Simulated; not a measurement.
# AgSb3: one candidate of a structure search

The task: take a trial cell of AgSb3 to zero force and stress.

Program: an electronic-structure code. Level of theory: DFT PBE, scalar-relativistic, plane waves, PAW. These are calculated values, not measurements.

1 further run of the same task is left out (it didn't finish).

## Step 1: The system as given

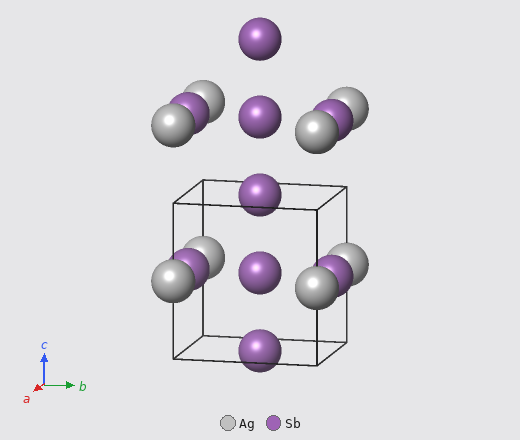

Start, viewed slightly off an axis; silver light grey, antimony purple. 1×1×2 cells are drawn. Atoms on the faces are drawn again on the opposite ones.

Coordinates:

```
CELL_PARAMETERS angstrom
4.43062 0.00000 0.00000
0.00000 5.25945 0.00000
0.00000 0.00000 5.64490
ATOMIC_POSITIONS crystal
Ag 0.00000 0.00000 0.50000
Sb 0.50000 0.50000 0.50000
Sb 0.50000 0.00000 0.50000
Sb 0.50000 0.50000 0.00000
```

A structure generator made this guess: random cell by space group and Wyckoff sites (Pmmm, No. 47). Its size is a rough estimate.

## Step 2: The guess as it stands, on a coarse mesh

File input.yaml:

```yaml
crystal:
  lattice:
    - [4.43061902, 0.0, 0.0]
    - [0.0, 5.25945171, 0.0]
    - [0.0, 0.0, 5.64490096]
  atoms:
    - { symbol: Ag, position: [0.0, 0.0, 0.5] }
    - { symbol: Sb, position: [0.5, 0.5, 0.5] }
    - { symbol: Sb, position: [0.5, 0.0, 0.5] }
    - { symbol: Sb, position: [0.5, 0.5, 0.0] }
basis:
  ecutwfc: 420
kpoints:
  mp_grid: { grid: [4, 4, 4] }
hamiltonian:
  xc: pbe
scf:
  occupations: { method: gaussian, width: 0.1 }
  lower_state_search: "off"
output:
  forces: true
  stress: true
  eigenvalues: true
```

On the command line:

```console
> dft run input.yaml --threads 1 --pin off --max-ram 2560MiB --backend cpu --events-out ev --progress --plain --runs-dir out
```

Log (excerpt; [...] marks lines left out):

```text
[...]
SCF converged after 7 iterations
Free energy (F): -27038.105566 eV
[...]
E sigma→0 (E₀):  -27038.097835 eV
Entropy (-TS):   -0.015461 eV (-3.865 meV/atom)
Fermi energy:    8.228856 eV
[...]
--- Forces (eV/Å), atoms counted from 1 ---
  atom   1  Ag     0.00000000     0.00000000     0.00000000
  atom   2  Sb     0.00000000     0.00000000     0.00000000
  atom   3  Sb     0.00000000     0.00000000     0.00000000
  atom   4  Sb    -0.00000000     0.00000000     0.00000000
[...]
--- Stress (GPa, compression-positive) ---
       38.020662       0.000000       0.000000
        0.000000      18.143068       0.000000
        0.000000       0.000000       1.808667
  P = ⅓ Tr σ = 19.3241 GPa (193.241 kbar)
--- Band table (eV; the first three rows and the last of 27) ---
[...]
```

Run time: 7.3 s. Hardware: 1 thread of Intel Xeon at 2.70GHz, shared host; peak memory 0.45 GiB.

The probe gives pressure 19.3 GPa, largest force 0.00 eV/Å, gap on this mesh none (metal). A guess like this is first relaxed loosely on the coarse mesh.

## Step 3: Coarse relaxation

input.yaml: that of step 2 with these lines changed.

```diff
@@ -23 +23,6 @@
   eigenvalues: true
+relax:
+  adjacent_minimum: "off"
+  f_tol: 0.04
+  max_steps: 70
+  cell: { stress_tol: 0.4 }
```

On the command line:

```console
> dft run input.yaml --threads 1 --pin off --max-ram 2560MiB --backend cpu --events-out ev --progress --plain --runs-dir out
```

Log:

```text
Warning: RAYON_NUM_THREADS=1 ignored (pool sized by the plan → 1); use --threads N
Engine: dft, x86_64-unknown-linux-gnu
Pseudopotentials: kind: paw
Pseudopotential: Ag, paw, valence charge 19, recommended cutoff 420 eV (normal), Ag.paw
Pseudopotential: Sb, paw, valence charge 15, recommended cutoff 420 eV (normal), Sb.paw
Functional definition: PBE
  parameter kappa = 0.804
  parameter beta = 0.06672455060314922
  exchange = pbe_x(kappa = kappa, mu = beta*pi^2/3)
  correlation = pbe_c(beta = beta)
Crystal: 4 atoms, lattice volume = 131.541 Å³
Basis set: ecut = 420 eV, 2577 PW (Γ), exchange–correlation on 60×72×80 points (8 copies of the dense FFT grid, shifted against one another)
Bands: 39, of which v1, the nominal top of the filled ones, is band 32 counted from 1 (31 counted from 0)
Symmetry: 8 space group operations
Space group: Pmmm (ITA 47), of the structure as read, at distance tolerance 5.1e-5 Å
k-points: 27 of 64
Non-local potential: Ag, projectors of the file, l = 0: 3, l = 1: 2, l = 2: 2, l = 3: 1
Non-local potential: Sb, projectors of the file, l = 0: 2, l = 1: 2, l = 2: 2, l = 3: 2
PAW form: soft (Blöchl's): semilocal exchange-correlation on the pseudo side does not see the compensation charge
PAW one-centre angular grid: Ag, 590 points (default); XC on 64 Gauss nodes
PAW one-centre angular grid: Sb, 590 points (default); XC on 64 Gauss nodes
Initial density: superposition of atomic densities (neutral atoms: chi_scale 0, normalization atom), corrected by the library's trained network
Initial wavefunctions: pseudopotential atomic-orbital guess
Functional: x = pbe(κ = 0.804, μ = 0.2195149727645171), c = pbe(β = 0.06672455060314922)
SCF iter   1: F=—  HF=-27038.126558 eV  |F-HF|=—  |Δ(HF+E_count)|=         —  Δρ=4.76e-3  dr2=7.95e-2  ethr=1.77e-3  ⟨swp⟩=8.1  Hψ=4657  notcnv=0  defer=2
preconditioner: auto → LDOS  [metal: Δε(μ)=0.012 eV  Ē_g=8.874 eV  σ=0.100 eV  W_gap=0.07  n_scr=30 (ndim 8)  ℏωp=16.5 eV  f_vac=0.138  D(μ)=2.29/eV (n_scr^D=10)  β→1.0]
SCF iter   2: F=—  HF=-27038.106266 eV  |F-HF|=—  |Δ(HF+E_count)|=   2.03e-2  Δρ=1.93e-3  dr2=4.19e-3  ethr=1.24e-4  ⟨swp⟩=2.1  Hψ=1728  notcnv=0  defer=43
SCF iter   3: F=—  HF=-27038.106292 eV  |F-HF|=—  |Δ(HF+E_count)|=   2.57e-5  Δρ=1.44e-3  dr2=2.40e-3  ethr=6.55e-6  ⟨swp⟩=2.0  Hψ=1868  notcnv=0  defer=43
SCF iter   4: F=—  HF=-27038.105677 eV  |F-HF|=—  |Δ(HF+E_count)|=   6.14e-4  Δρ=3.02e-4  dr2=1.75e-4  ethr=3.76e-6  ⟨swp⟩=2.0  Hψ=1755  notcnv=0  defer=43
SCF iter   5: F=—  HF=-27038.105623 eV  |F-HF|=—  |Δ(HF+E_count)|=   5.37e-5  Δρ=8.29e-5  dr2=1.13e-5  ethr=2.74e-7  ⟨swp⟩=2.2  Hψ=1711  notcnv=0  defer=43
SCF iter   6: F=—  HF=-27038.105566 eV  |F-HF|=—  |Δ(HF+E_count)|=   5.79e-5  Δρ=1.51e-5  dr2=5.28e-7  ethr=1.77e-8  ⟨swp⟩=2.4  Hψ=1695  notcnv=0  defer=43
SCF iter   7: F=-27038.105566 eV  HF=-27038.105566 eV  |F-HF|=4.12e-9  |Δ(HF+E_count)|=   6.60e-8  Δρ=2.37e-6  dr2=8.82e-9  ethr=1.56e-10  ⟨swp⟩=11.3  Hψ=4767  notcnv=0
SCF 1 converged in 7 iterations: F = -27038.105566 eV  dr2 = 8.82e-9
relax step   1: F+E_penalty+E_count = -27038.10556561 eV  Δ(F+E_penalty+E_count) = +0.000e0 eV  max|allowed force component| = 2.209e-29 eV/Å  Δτ_max = 0.0000 Å  P = +19.324 GPa  Ω = 131.541 Å³  (7 SCF iters, dr2 threshold 1.00e-7 eV, accepted)
Crystal: 4 atoms, lattice volume = 142.320 Å³
Basis set: ecut = 420 eV, 2759 PW (Γ), exchange–correlation on 60×72×80 points (8 copies of the dense FFT grid, shifted against one another)
Initial density: handed on by an earlier stage of this run
Initial wavefunctions: those handed on with the density
iter 1 solved again at ethr=5.54e-5 eV; its pass at ethr=3.10e-3 eV (dr2=3.54e-2 eV) is discarded
SCF iter   1: F=—  HF=-27039.628117 eV  |F-HF|=—  |Δ(HF+E_count)|=         —  Δρ=3.98e-3  dr2=3.59e-2  ethr=5.54e-5  ⟨swp⟩=1.3  Hψ=6076  notcnv=0
preconditioner: auto → LDOS  [metal: Δε(μ)=0.011 eV  Ē_g=8.484 eV  σ=0.100 eV  W_gap=0.06  n_scr=30 (ndim 8)  ℏωp=15.9 eV  f_vac=0.162  D(μ)=3.08/eV (n_scr^D=18)  β→1.0]
SCF iter   2: F=—  HF=-27039.627635 eV  |F-HF|=—  |Δ(HF+E_count)|=   4.82e-4  Δρ=4.97e-3  dr2=3.36e-2  ethr=5.54e-5  ⟨swp⟩=2.3  Hψ=2107  notcnv=0
SCF iter   3: F=—  HF=-27039.619534 eV  |F-HF|=—  |Δ(HF+E_count)|=   8.10e-3  Δρ=8.48e-4  dr2=1.16e-3  ethr=5.25e-5  ⟨swp⟩=2.0  Hψ=2157  notcnv=0  defer=5
SCF iter   4: F=—  HF=-27039.619337 eV  |F-HF|=—  |Δ(HF+E_count)|=   1.97e-4  Δρ=1.62e-4  dr2=7.90e-5  ethr=1.81e-6  ⟨swp⟩=2.1  Hψ=1810  notcnv=0  defer=5
SCF iter   5: F=—  HF=-27039.619296 eV  |F-HF|=—  |Δ(HF+E_count)|=   4.02e-5  Δρ=3.72e-5  dr2=2.46e-6  ethr=1.23e-7  ⟨swp⟩=2.0  Hψ=1321  notcnv=0  defer=5
SCF iter   6: F=-27039.619297 eV  HF=-27039.619297 eV  |F-HF|=9.86e-8  |Δ(HF+E_count)|=   5.38e-7  Δρ=1.15e-5  dr2=2.28e-7  ethr=6.25e-10  ⟨swp⟩=9.9  Hψ=5143  notcnv=0
SCF 2 converged in 6 iterations: F = -27039.619297 eV  dr2 = 2.28e-7
relax step   2: F+E_penalty+E_count = -27039.61929703 eV  Δ(F+E_penalty+E_count) = -1.514e0 eV  max|allowed force component| = 1.017e-28 eV/Å  Δτ_max = 0.0000 Å  P = +10.813 GPa  Ω = 142.320 Å³  energy of the carried Pulay correction = -2.930e-3 eV  (6 SCF iters, dr2 threshold 4.00e-7 eV, accepted)
Crystal: 4 atoms, lattice volume = 154.408 Å³
Basis set: ecut = 420 eV, 3029 PW (Γ), exchange–correlation on 60×72×80 points (8 copies of the dense FFT grid, shifted against one another)
iter 1 solved again at ethr=7.34e-5 eV; its pass at ethr=3.10e-3 eV (dr2=4.70e-2 eV) is discarded
SCF iter   1: F=—  HF=-27040.530873 eV  |F-HF|=—  |Δ(HF+E_count)|=         —  Δρ=4.28e-3  dr2=4.75e-2  ethr=7.34e-5  ⟨swp⟩=1.2  Hψ=5977  notcnv=0
preconditioner: auto → LDOS  [metal: Δε(μ)=0.044 eV  Ē_g=8.064 eV  σ=0.100 eV  W_gap=0.25  n_scr=30 (ndim 8)  ℏωp=15.2 eV  f_vac=0.194  D(μ)=2.53/eV (n_scr^D=18)  β→1.0]
SCF iter   2: F=—  HF=-27040.525278 eV  |F-HF|=—  |Δ(HF+E_count)|=   5.60e-3  Δρ=4.39e-3  dr2=2.67e-2  ethr=7.34e-5  ⟨swp⟩=2.0  Hψ=2081  notcnv=0
SCF iter   3: F=—  HF=-27040.519004 eV  |F-HF|=—  |Δ(HF+E_count)|=   6.27e-3  Δρ=1.08e-3  dr2=1.66e-3  ethr=4.18e-5  ⟨swp⟩=2.0  Hψ=2109  notcnv=0  defer=1
SCF iter   4: F=—  HF=-27040.518648 eV  |F-HF|=—  |Δ(HF+E_count)|=   3.55e-4  Δρ=1.46e-4  dr2=5.56e-5  ethr=2.60e-6  ⟨swp⟩=2.0  Hψ=1804  notcnv=0  defer=1
SCF iter   5: F=—  HF=-27040.518658 eV  |F-HF|=—  |Δ(HF+E_count)|=   9.25e-6  Δρ=3.27e-5  dr2=1.96e-6  ethr=8.68e-8  ⟨swp⟩=2.0  Hψ=1338  notcnv=0  defer=1
SCF iter   6: F=-27040.518659 eV  HF=-27040.518659 eV  |F-HF|=1.13e-7  |Δ(HF+E_count)|=   1.40e-6  Δρ=1.07e-5  dr2=2.13e-7  ethr=6.25e-10  ⟨swp⟩=9.7  Hψ=4934  notcnv=0
SCF 3 converged in 6 iterations: F = -27040.518659 eV  dr2 = 2.13e-7
relax step   3: F+E_penalty+E_count = -27040.51865914 eV  Δ(F+E_penalty+E_count) = -8.994e-1 eV  max|allowed force component| = 1.152e-28 eV/Å  Δτ_max = 0.0000 Å  P = +4.869 GPa  Ω = 154.408 Å³  energy of the carried Pulay correction = -5.952e-3 eV  (6 SCF iters, dr2 threshold 4.00e-7 eV, accepted)
[... 13 lines left out ...]
relax step   4: F+E_penalty+E_count = -27040.89520190 eV  Δ(F+E_penalty+E_count) = -3.765e-1 eV  max|allowed force component| = 1.854e-29 eV/Å  Δτ_max = 0.0000 Å  P = +1.424 GPa  Ω = 165.623 Å³  energy of the carried Pulay correction = -8.556e-3 eV  (7 SCF iters, dr2 threshold 4.00e-7 eV, accepted)
[... 11 lines left out ...]
relax step   5: F+E_penalty+E_count = -27040.96266230 eV  Δ(F+E_penalty+E_count) = -6.746e-2 eV  max|allowed force component| = 1.893e-29 eV/Å  Δτ_max = 0.0000 Å  P = -0.665 GPa  Ω = 175.490 Å³  energy of the carried Pulay correction = -1.068e-2 eV  (6 SCF iters, dr2 threshold 4.00e-7 eV, accepted)
[... 10 lines left out ...]
relax step   6: F+E_penalty+E_count = -27040.96930649 eV  Δ(F+E_penalty+E_count) = -6.644e-3 eV  max|allowed force component| = 1.893e-29 eV/Å  Δτ_max = 0.0000 Å  P = +0.245 GPa  Ω = 171.420 Å³  energy of the carried Pulay correction = -9.836e-3 eV  (5 SCF iters, dr2 threshold 4.00e-7 eV, accepted)
[... 11 lines left out ...]
relax step   7: F+E_penalty+E_count = -27041.03474893 eV  Δ(F+E_penalty+E_count) = -6.544e-2 eV  max|allowed force component| = 2.524e-29 eV/Å  Δτ_max = 0.0000 Å  P = +0.972 GPa  Ω = 171.420 Å³  stress off target by 1.44e0 GPa  SCF on the basis re-selected at this cell (its energy is not comparable with the rows above)  (6 SCF iters)
[... 11 lines left out ...]
relax step   8: F+E_penalty+E_count = -27041.05522082 eV  Δ(F+E_penalty+E_count) = -2.047e-2 eV  max|allowed force component| = 6.061e-28 eV/Å  Δτ_max = 0.0000 Å  P = +0.321 GPa  Ω = 175.744 Å³  energy of the carried Pulay correction = -7.660e-4 eV  (5 SCF iters, dr2 threshold 4.00e-7 eV, accepted)
[... 10 lines left out ...]
relax step   9: F+E_penalty+E_count = -27041.05760637 eV  Δ(F+E_penalty+E_count) = -2.386e-3 eV  max|allowed force component| = 5.088e-29 eV/Å  Δτ_max = 0.0000 Å  P = +0.038 GPa  Ω = 177.788 Å³  energy of the carried Pulay correction = -1.142e-3 eV  (5 SCF iters, dr2 threshold 4.00e-7 eV, accepted)
Basis set: ecut = 420 eV, 3495 PW (Γ), exchange–correlation on 72×90×80 points (8 copies of the dense FFT grid, shifted against one another)
iter 1 solved again at ethr=1.93e-7 eV; its pass at ethr=3.10e-3 eV (dr2=1.23e-4 eV) is discarded
SCF iter   1: F=—  HF=-27041.058593 eV  |F-HF|=—  |Δ(HF+E_count)|=         —  Δρ=4.89e-5  dr2=7.01e-7  ethr=1.93e-7  ⟨swp⟩=3.3  Hψ=7115  notcnv=0
preconditioner: auto → LDOS  [metal: Δε(μ)=0.019 eV  Ē_g=7.398 eV  σ=0.100 eV  W_gap=0.10  n_scr=30 (ndim 8)  ℏωp=14.2 eV  f_vac=0.245  D(μ)=2.24/eV (n_scr^D=6)  β→1.0]
SCF iter   2: F=—  HF=-27041.058614 eV  |F-HF|=—  |Δ(HF+E_count)|=   2.06e-5  Δρ=1.95e-5  dr2=5.57e-7  ethr=1.10e-9  ⟨swp⟩=2.0  Hψ=1920  notcnv=0
SCF iter   3: F=—  HF=-27041.058613 eV  |F-HF|=—  |Δ(HF+E_count)|=   2.65e-7  Δρ=7.24e-6  dr2=7.59e-8  ethr=8.70e-10  ⟨swp⟩=2.0  Hψ=1881  notcnv=0
SCF iter   4: F=—  HF=-27041.058614 eV  |F-HF|=—  |Δ(HF+E_count)|=   9.92e-8  Δρ=1.43e-6  dr2=3.60e-9  ethr=1.19e-10  ⟨swp⟩=2.0  Hψ=1815  notcnv=0
SCF iter   5: F=-27041.058614 eV  HF=-27041.058614 eV  |F-HF|=1.46e-11  |Δ(HF+E_count)|=   7.33e-9  Δρ=3.40e-7  dr2=2.01e-10  ethr=4.00e-12  ⟨swp⟩=7.4  Hψ=3942  notcnv=0
SCF 10 converged in 5 iterations: F = -27041.058614 eV  dr2 = 2.01e-10
relax step  10: F+E_penalty+E_count = -27041.05861353 eV  Δ(F+E_penalty+E_count) = -1.007e-3 eV  max|allowed force component| = 1.254e-28 eV/Å  Δτ_max = 0.0000 Å  P = +0.030 GPa  Ω = 177.788 Å³  stress off target by 5.07e-2 GPa  SCF on the basis re-selected at this cell (its energy is not comparable with the rows above)  (5 SCF iters)
basis re-selected at this cell: Δ(F+E_penalty+E_count) = -1.007e-3 eV, ΔP = -0.007 GPa vs the last step (what re-selecting the basis moved, of the pressure what is left beyond the Pulay correction that the steps carried, after the strain that the cell walked since its last selection, with what the two solves' SCF thresholds leave and, on support functions, any second-order correction that the steps lacked; it is no measure of the basis error at this ecutwfc). The dense FFT grid was sized anew with the basis: this SCF ran on 36×45×40 points, the steps before it on 36×40×40, so part of this shift can come from that change (see relax.cell in the input reference). This SCF's stress stands 5.07e-2 GPa from its target on what of the cell is left free (relax.cell.stress_tol is 4.00e-1 GPa) and its largest allowed force component is 1.25e-28 eV/Å (relax.f_tol is 4.00e-2 eV/Å): within both
SCF converged after 5 iterations
Free energy (F): -27041.058614 eV
Harris-Foulkes:  -27041.058614 eV  (|F-HF|=1.46e-11)
Internal energy: -27041.047425 eV  (E = F + TS)
E sigma→0 (E₀):  -27041.053019 eV
Entropy (-TS):   -0.011189 eV (-2.797 meV/atom)
Fermi energy:    4.774531 eV
--- Per-component energies (eV) ---
  E_band       = -1192.846429
  E_kinetic    = 1145.212954
  E_local      = -10553.913476  (includes V_loc(G=0)·N_el)
  E_nonlocal   = 1167.584610
  E_hartree    = 4731.483621
  E_xc         = -595.865239
  E_vxc        = -517.538785  (∫ρ·V_xc dr)
  E_paw        = -17629.403803  (= ΣΔE_a)
  E_vpaw       = -1897.159983  (= ΣTr[D̂ρ^β])
  E_aug_tail   = 0.000308  (compensation charges beyond the density's cutoff)
  E_ewald      = -5306.146398
  E_smearing   = -0.011189  (= −TS)
  E_closure    = -0.000000  (closes the sum)
  Σ components = -27041.058614   (vs F -27041.058614, Δ=0.00e0)
--- Forces (eV/Å), atoms counted from 1 ---
  atom   1  Ag    -0.00000000     0.00000000     0.00000000
  atom   2  Sb     0.00000000     0.00000000     0.00000000
  atom   3  Sb     0.00000000     0.00000000     0.00000000
  atom   4  Sb    -0.00000000    -0.00000000     0.00000000
  max |Σ_I F_I| component: 1.04e-28 eV/Å
--- Stress (GPa, compression-positive) ---
        0.050653       0.000000       0.000000
        0.000000       0.009493      -0.000000
        0.000000      -0.000000       0.030757
  P = ⅓ Tr σ = 0.0303 GPa (0.303 kbar)
--- Band table (eV; the first three rows and the last of 27) ---
  k-point 0: bands = ["-86.8413", "-50.4697", "-50.2849", "-50.2608", "-24.6346", "-24.4679", "-24.4416", "-24.4341", "-24.4018", "-24.1754", "-24.1539", "-24.1308", "-24.1274", "-24.1230", "-24.1204", "-24.0752", "-24.0689", "-23.9988", "-23.9709", "-6.4737", "-4.0750", "-1.3347", "0.1834", "0.4973", "0.6344", "0.6932", "0.9947", "0.9978", "1.1592", "2.3055", "4.2355", "4.5826", "5.1182", "5.5190", "6.6709", "9.4131", "9.4452", "9.5654", "9.9450"]
  k-point 1: bands = ["-86.8413", "-50.4697", "-50.2849", "-50.2608", "-24.5792", "-24.4573", "-24.4323", "-24.4318", "-24.4016", "-24.1865", "-24.1747", "-24.1412", "-24.1297", "-24.1275", "-24.1205", "-24.1067", "-24.0689", "-23.9988", "-23.9709", "-6.2443", "-4.1910", "-2.7361", "0.6350", "0.6365", "0.6879", "0.9925", "0.9929", "1.1543", "2.4620", "2.4810", "4.2664", "4.3152", "4.5060", "5.6850", "5.8962", "9.1982", "9.6820", "10.2723", "10.3078"]
  k-point 2: bands = ["-86.8413", "-50.4697", "-50.2849", "-50.2608", "-24.5057", "-24.4457", "-24.4243", "-24.4212", "-24.4015", "-24.2429", "-24.1986", "-24.1523", "-24.1368", "-24.1275", "-24.1206", "-24.1149", "-24.0689", "-23.9987", "-23.9709", "-5.8836", "-4.5523", "-3.3449", "0.6356", "0.6827", "0.8047", "0.9834", "1.0016", "1.1841", "2.6953", "3.7014", "3.9874", "4.5062", "5.1218", "5.8398", "6.2411", "6.2740", "8.7567", "9.8471", "10.5279"]
  k-point 26: bands = ["-86.8413", "-50.4704", "-50.2849", "-50.2608", "-24.4923", "-24.4430", "-24.4212", "-24.4070", "-24.3990", "-24.2429", "-24.1989", "-24.1661", "-24.1523", "-24.1310", "-24.1207", "-24.1142", "-24.0709", "-23.9906", "-23.9702", "-5.0771", "-4.4792", "-4.3297", "-0.6358", "0.4203", "0.5328", "0.9802", "0.9977", "2.6122", "3.0286", "3.1635", "3.8344", "4.8360", "5.0086", "6.2281", "6.3918", "6.7667", "7.2425", "10.1650", "11.3884"]
--- Relaxed structure (8 steps of the walk, 8 accepted, 2 SCFs on fresh bases) ---
  F+E_penalty+E_count = -27041.05861353 eV   max|allowed force component| = 1.254e-28 eV/Å   (the final SCF, on the basis selected at the relaxed cell)
  cell:  # Å, volume = 177.7884 Å³
    - [5.271141682601723, 0.0, 0.0]
    - [0.0, 6.094783717774053, 0.0]
    - [0.0, 0.0, 5.534016703887256]
  atoms:
    - { symbol: Ag, position: [-3.70985124953218e-35, 0.0, 0.5] }
    - { symbol: Sb, position: [0.49999999999999994, 0.5, 0.5] }
    - { symbol: Sb, position: [0.49999999999999994, 0.0, 0.5] }
    - { symbol: Sb, position: [0.49999999999999994, 0.5, 0.0] }
```

Run time: 1.8 min. Hardware: 1 thread of Intel Xeon at 2.70GHz, shared host; peak memory 0.52 GiB.

Relaxation path:

```
step  E - E(step 1) (eV/cell)  largest force component (eV/Å)  pressure (GPa)  volume (Å³)
   1                   0.0000                          0.0000           19.32       131.54
   2                  -1.5137                          0.0000           10.81       142.32
   3                  -2.4131                          0.0000            4.87       154.41
   4                  -2.7896                          0.0000            1.42       165.62
   5                  -2.8571                          0.0000           -0.67       175.49
   6                  -2.8637                          0.0000            0.25       171.42
   7                  -2.9292                          0.0000            0.97       171.42
   8                  -2.9497                          0.0000            0.32       175.74
   9                  -2.9520                          0.0000            0.04       177.79
  10                  -2.9530                          0.0000            0.03       177.79
```

Step 1 is the start. Steps 7, 10 each repeat the geometry before them on a plane-wave basis chosen anew, so the energy can jump there without any move.

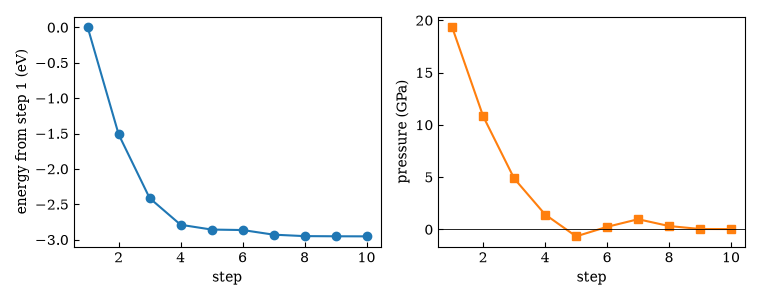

Energy and pressure along the relaxation.

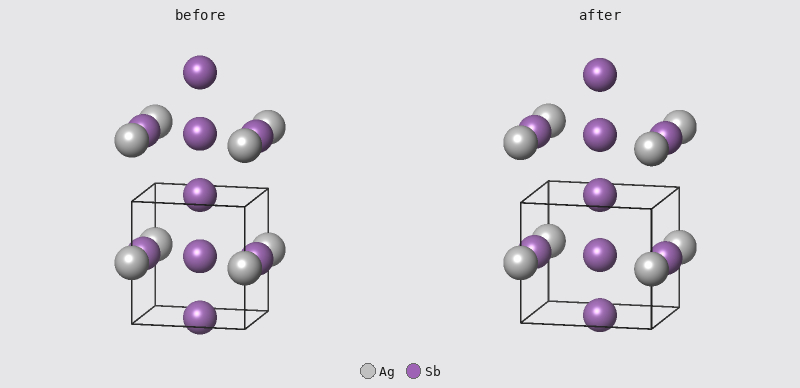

Before and after, at one scale.

|  | before | after | change |
| --- | --- | --- | --- |
| a (Å) | 4.431 | 5.271 | +19.0 % |
| b (Å) | 5.259 | 6.095 | +15.9 % |
| c (Å) | 5.645 | 5.534 | -2.0 % |
| volume (Å³/atom) | 32.89 | 44.45 | +35.2 % |
| shortest distance (Å) | 2.215 | 2.636 | +19.0 % |
| space group (0.01 Å) | Pmmm | Pmmm | same |

Forces and stress were held to the start's 8 operations: a distortion of lower symmetry was not tested.

[end of part 1 of 2]
